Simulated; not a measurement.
SiH5O: geometry relaxation

System: SiH5O, multiplicity 2.
Method: UKS revPBE-D4/def2-SVP.

The input holds or restrains some coordinates. It belongs to a series of runs on one base structure; here: pulled along the bonds that form and break, towards end A. Figures and captions count atoms from 1; the log counts them from 0 in places.

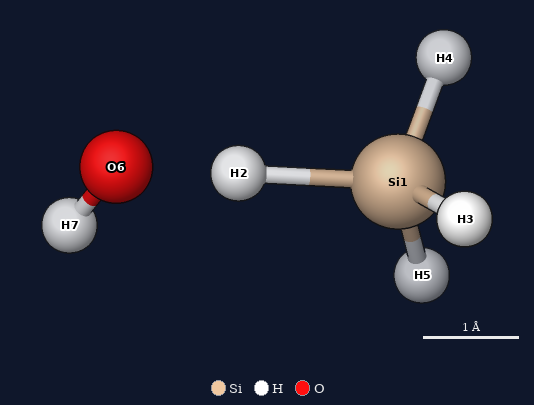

Fig. 1: The structure as given in the input (ball-and-stick view, seen at a tilt; atoms are numbered from 1 in the order of the input). Bond lengths as drawn: H–O 1.01 Å and H–Si 1.46 to 1.71 Å.

**Input file**
```yaml
crystal:
  periodic: [false, false, false]
  atoms:
    - { symbol: Si, position_ang: [0.0, 0.0, 0.0] }
    - { symbol: H, position_ang: [0.0, 0.0, 1.71] }
    - { symbol: H, position_ang: [1.3768, 0.0, -0.4862] }
    - { symbol: H, position_ang: [-0.6877, 1.1914, -0.4862] }
    - { symbol: H, position_ang: [-0.6877, -1.1914, -0.4862] }
    - { symbol: O, position_ang: [0.0, 0.0, 3.02] }
    - { symbol: H, position_ang: [-0.5144, -0.8011, 3.3571] }
magnetization:
  spin_polarized: true
  initial_magnetization: 1
basis:
  gaussian: { orbitals: def2-SVP }
hamiltonian:
  xc: revpbe
  dispersion: d4
relax:
  f_tol: 0.15
  max_steps: 25
  restrain:
    - { distance: [1, 5], at: 2.21, k: 30.0 }
    - { distance: [0, 1], at: 1.46, k: 30.0 }
output:
  orbitals: {}
```

Machine: 1 thread of Arm Neoverse V2, 24 GiB of memory available, shared host.

Command:
```bash
dft run input.yaml --threads 1 --pin off --max-ram 2048MiB --backend cpu --events-out ev --progress --plain --runs-dir out
```

**The program's output**
```
The last accepted step is kept in [file] (removed where the run ends without a failure and the disk answers)
Engine: dft, aarch64-unknown-linux-gnu
Functional definition: revPBE
  parameter kappa = 1.245
  parameter beta = 0.06672455060314922
  exchange = pbe_x(kappa = kappa, mu = beta*pi^2/3)
  correlation = pbe_c(beta = beta)
629 factors; their error is unknown
mean field evaluation 1: about -9991.9441 eV, gradient 3.5e1 eV
mean field evaluation 2: about -9912.6689 eV, gradient 1.1e2 eV
mean field evaluation 4: about -9996.3067 eV, gradient 9.5e0 eV
mean field evaluation 8: about -9996.8848 eV, gradient 1.0e-1 eV
mean field evaluation 16: about -9996.8443 eV, gradient 7.2e-5 eV
mean field -9996.84429502 eV, -367.3772517375 hartree, gradient 6.8e-6 eV, S^2 0.753884; 3 other end points of the search recorded, 0 dependent functions left out
the calculation of the forces begins
reference -9996.84433300 eV, -367.3772531332 hartree; 14, 13 occupied and 43, 44 virtual orbitals, 629 factors
relax step   1: F+E_penalty+E_count = -9997.05688510 eV  Δ(F+E_penalty+E_count) = +0.000e0 eV  max|allowed force component| = 1.658e0 eV/Å  E_restraint = 13.08750000 eV  max|allowed force component, restraints' pulls added| = 3.284e1 eV/Å  Δτ_max = 0.0000 Å  (58 SCF iters, accepted)
  distance H 1 - O 5 = 1.3100 Å
  distance Si 0 - H 1 = 1.7100 Å
these checks for a lower state are left out or cut short: starts, cluster_reference, orbital_swaps, neighbouring_geometries, increment
629 factors; their error is unknown
mean field evaluation 32: about -9996.6116 eV, gradient 6.7e-2 eV
mean field -9996.61166277 eV, -367.3687026601 hartree, gradient 7.8e-6 eV, S^2 0.752661; 0 other end points of the search recorded, 0 dependent functions left out
the calculation of the forces begins
reference -9996.61170121 eV, -367.3687040725 hartree; 14, 13 occupied and 43, 44 virtual orbitals, 629 factors
relax step   2: F+E_penalty+E_count = -9996.81727112 eV  Δ(F+E_penalty+E_count) = +2.396e-1 eV  max|allowed force component| = 7.787e-1 eV/Å  E_restraint = 4.00449226 eV  max|allowed force component, restraints' pulls added| = 1.628e1 eV/Å  Δτ_max = 0.1950 Å  (37 SCF iters, accepted)
  distance H 1 - O 5 = 1.6962 Å
  distance Si 0 - H 1 = 1.5148 Å
these checks for a lower state are left out or cut short: starts, cluster_reference, orbital_swaps, neighbouring_geometries, increment
629 factors; their error is unknown
mean field -9996.44064028 eV, -367.3624176993 hartree, gradient 6.0e-6 eV, S^2 0.751898; 0 other end points of the search recorded, 0 dependent functions left out
the calculation of the forces begins
reference -9996.44067825 eV, -367.3624190947 hartree; 14, 13 occupied and 43, 44 virtual orbitals, 629 factors
relax step   3: F+E_penalty+E_count = -9996.63816502 eV  Δ(F+E_penalty+E_count) = +1.791e-1 eV  max|allowed force component| = 2.162e0 eV/Å  E_restraint = 0.47969976 eV  max|allowed force component, restraints' pulls added| = 5.032e0 eV/Å  Δτ_max = 0.1983 Å  (52 SCF iters, accepted)
  distance H 1 - O 5 = 2.0371 Å
  distance Si 0 - H 1 = 1.4143 Å
these checks for a lower state are left out or cut short: starts, cluster_reference, orbital_swaps, neighbouring_geometries, increment
629 factors; their error is unknown
mean field -9996.53688956 eV, -367.3659547952 hartree, gradient 1.6e-7 eV, S^2 0.751774; 0 other end points of the search recorded, 0 dependent functions left out
the calculation of the forces begins
reference -9996.53692808 eV, -367.3659562110 hartree; 14, 13 occupied and 43, 44 virtual orbitals, 629 factors
relax step   4: F+E_penalty+E_count = -9996.72272530 eV  Δ(F+E_penalty+E_count) = -8.456e-2 eV  max|allowed force component| = 7.820e-1 eV/Å  E_restraint = 0.00203687 eV  max|allowed force component, restraints' pulls added| = 4.384e-1 eV/Å  Δτ_max = 0.1951 Å  (83 SCF iters, accepted)
  distance H 1 - O 5 = 2.2102 Å
  distance Si 0 - H 1 = 1.4717 Å
these checks for a lower state are left out or cut short: starts, cluster_reference, orbital_swaps, neighbouring_geometries, increment
629 factors; their error is unknown
mean field evaluation 64: about -9996.5705 eV, gradient 1.2e0 eV
mean field -9996.54199906 eV, -367.3661425660 hartree, gradient 2.6e-7 eV, S^2 0.751790; 0 other end points of the search recorded, 0 dependent functions left out
the calculation of the forces begins
reference -9996.54203778 eV, -367.3661439887 hartree; 14, 13 occupied and 43, 44 virtual orbitals, 629 factors
relax step   5: F+E_penalty+E_count = -9996.72722675 eV  Δ(F+E_penalty+E_count) = -4.501e-3 eV  max|allowed force component| = 6.676e-1 eV/Å  E_restraint = 0.00501023 eV  max|allowed force component, restraints' pulls added| = 6.629e-2 eV/Å  Δτ_max = 0.0489 Å  (76 SCF iters, accepted)
  distance H 1 - O 5 = 2.2066 Å
  distance Si 0 - H 1 = 1.4780 Å
629 factors; their error is unknown
mean field evaluation 96: about -9996.5420 eV, gradient 6.8e-4 eV
```

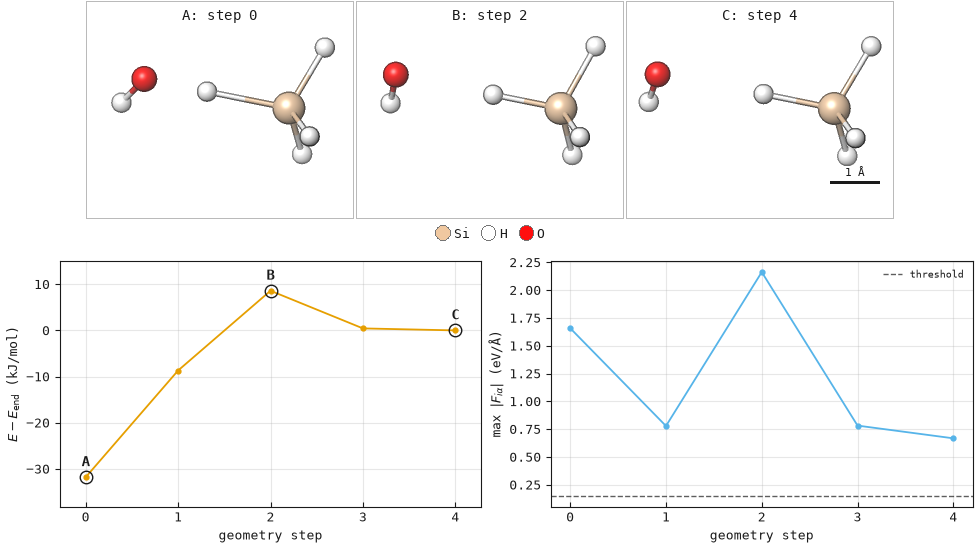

Fig. 2: Frames of the restrained relaxation (ball-and-stick view, seen at a tilt) above the curves, on which the letters mark them (the first geometry is step 0 here and step 1 in the log).

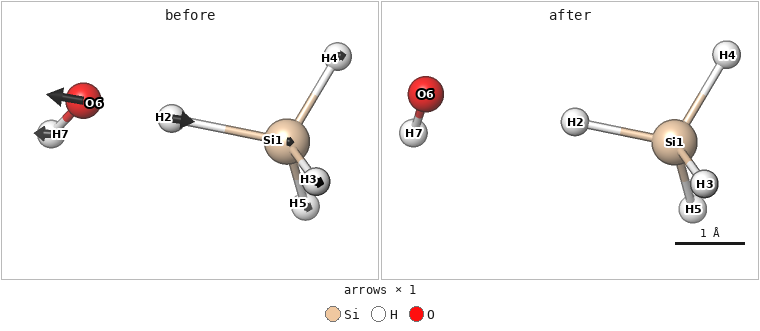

Fig. 3: Before (left) and after (right) the restrained relaxation, at one scale (ball-and-stick view, seen at a tilt). The black arrows give the displacements, at true length. Over 4 geometry steps the energy rises by 31.8 kJ/mol. Largest force component: 1.7 eV/Å at the start, 0.67 eV/Å at the end. The atom that moves furthest after the best rigid fit is O6 (0.55 Å). By element the largest moves are O 0.55 Å, H 0.34 Å, Si 0.11 Å. Among the contacts that change: Si1–H2 1.710 → 1.478 Å, Si1–H3 1.460 → 1.503 Å, O6–H7 1.010 → 0.991 Å. (Atoms are counted from 1 in the order of the input.)

```
mean field -9996.54199906 eV, -367.3661425660 hartree, gradient 2.6e-7 eV, S^2 0.751790; 4 other end points of the search recorded, 0 dependent functions left out
the calculation of the forces begins
reference -9996.54203778 eV, -367.3661439887 hartree; 14, 13 occupied and 43, 44 virtual orbitals, 629 factors
Total energy: -9996.72726547 eV, -367.3729509807 hartree
Atom 0 at     0.009711     0.014998    -0.109954 Å, force    -0.003025    -0.005195    -0.550713 eV/Å
Atom 1 at     0.014987     0.024382     1.367962 Å, force     0.003306     0.006155     0.667637 eV/Å
Atom 2 at     1.427256     0.008061    -0.609947 Å, force    -0.000956    -0.001220    -0.003515 eV/Å
Atom 3 at    -0.705060     1.239038    -0.610426 Å, force    -0.000511    -0.001491    -0.003436 eV/Å
Atom 4 at    -0.702204    -1.217965    -0.597746 Å, force     0.001339     0.002366     0.003809 eV/Å
Atom 5 at    -0.011021    -0.018268     3.573987 Å, force    -0.041191    -0.064311    -0.103644 eV/Å
Atom 6 at    -0.546670    -0.851346     3.614623 Å, force     0.041039     0.063696    -0.010139 eV/Å
Dipole moment:    -0.169219    -0.263050    -0.060264 e Å
```

**Trajectory as extended XYZ (Å, eV, eV/Å), 5 frames, from step=1 to step=5**
```
7
Properties=species:S:1:pos:R:3:forces:R:3 step=1 energy=-9997.05688
Si    0.0000    0.0000    0.0000    0.0065  -0.0142   0.4908
H     0.0000    0.0000    1.7100   -0.1309  -0.2043   1.6581
H     1.3768    0.0000   -0.4862    0.8314  -0.0206  -0.1611
H    -0.6877    1.1914   -0.4862   -0.4435   0.7276  -0.1713
H    -0.6877   -1.1914   -0.4862   -0.4334  -0.7512  -0.1908
O     0.0000    0.0000    3.0200   -0.3033  -0.4741  -0.7636
H    -0.5144   -0.8011    3.3571    0.4731   0.7368  -0.8621
7
Properties=species:S:1:pos:R:3:forces:R:3 step=2 energy=-9996.81727
Si   -0.0002   -0.0004    0.0003    0.0264   0.0280  -0.0709
H     0.0035    0.0054    1.5151    0.0050   0.0078   0.7787
H     1.3930   -0.0008   -0.4872    0.4864  -0.0174  -0.1187
H    -0.6966    1.2053   -0.4874   -0.2644   0.4231  -0.1242
H    -0.6962   -1.2062   -0.4880   -0.2618  -0.4534  -0.1324
O     0.0085    0.0132    3.2113   -0.2383  -0.3721  -0.1848
H    -0.5250   -0.8176    3.3645    0.2467   0.3841  -0.1477
7
Properties=species:S:1:pos:R:3:forces:R:3 step=3 energy=-9996.63817
Si    0.0008    0.0009   -0.0418    0.0152   0.0176  -1.3365
H     0.0022    0.0035    1.3725    0.0129   0.0206   2.1623
H     1.4063   -0.0008   -0.4945    0.4290  -0.0124  -0.2414
H    -0.7034    1.2169   -0.4948   -0.2278   0.3698  -0.2436
H    -0.7027   -1.2174   -0.4957   -0.2163  -0.3746  -0.2360
O     0.0112    0.0174    3.4095   -0.2141  -0.3339  -0.1551
H    -0.5275   -0.8215    3.3734    0.2010   0.3129   0.0502
7
Properties=species:S:1:pos:R:3:forces:R:3 step=4 energy=-9996.72272
Si    0.0083    0.0127   -0.1008   -0.0055  -0.0094  -0.6775
H     0.0104    0.0168    1.3709    0.0067   0.0114   0.7820
H     1.4274    0.0053   -0.5982   -0.0138   0.0037  -0.0009
H    -0.7078    1.2379   -0.5986    0.0102  -0.0101  -0.0009
H    -0.7033   -1.2197   -0.5925    0.0063   0.0110   0.0059
O    -0.0070   -0.0117    3.5808    0.0436   0.0675  -0.1160
H    -0.5409   -0.8423    3.5669   -0.0475  -0.0741   0.0074
7
Properties=species:S:1:pos:R:3:forces:R:3 step=5 energy=-9996.72723
Si    0.0097    0.0150   -0.1100   -0.0030  -0.0052  -0.5507
H     0.0150    0.0244    1.3680    0.0033   0.0062   0.6676
H     1.4273    0.0081   -0.6099   -0.0010  -0.0012  -0.0035
H    -0.7051    1.2390   -0.6104   -0.0005  -0.0015  -0.0034
H    -0.7022   -1.2180   -0.5977    0.0013   0.0024   0.0038
O    -0.0110   -0.0183    3.5740   -0.0412  -0.0643  -0.1036
H    -0.5467   -0.8513    3.6146    0.0410   0.0637  -0.0101
```

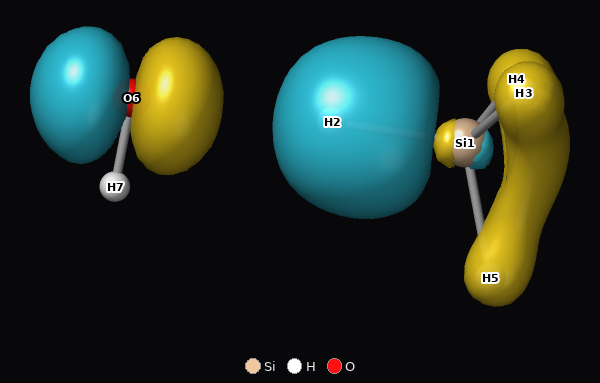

Fig. 4: One frontier orbital at ±0.15 Å⁻³ᐟ² (yellow and cyan are the two phases), seen face on. The HOMO−1 (α), at −8.09 eV. It lies mainly on O6 (35 %), Si1 (30 %) and H2 (25 %).

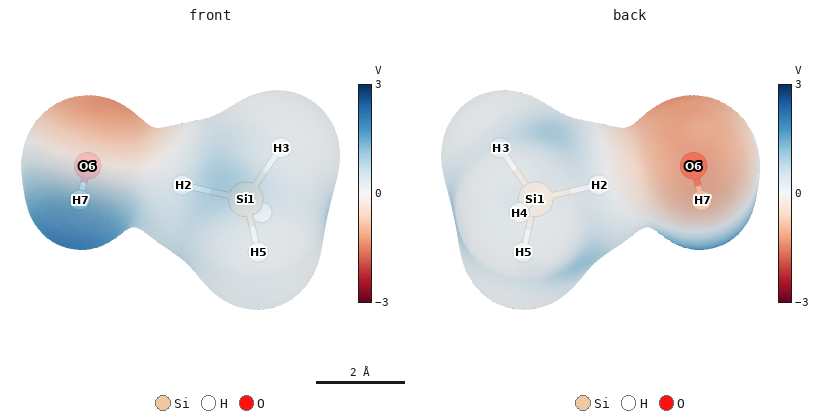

Fig. 5: The molecular electrostatic potential painted on the density surface at 0.002 e/bohr³, seen at a tilt and from behind; red is negative and blue positive.

**Summary**

| quantity | value |
| --- | --- |
| outcome | converged under the restraints of the input |
| total energy | −9996.7273 eV |
| mean-field energy | −9996.5420 eV |
| ⟨S²⟩ | 0.752 |
| largest force (length of the vector) at the end, held atoms and coordinates included | 0.668 eV/Å |
| wall time | 22 s |
| peak memory | 0.13 GiB |
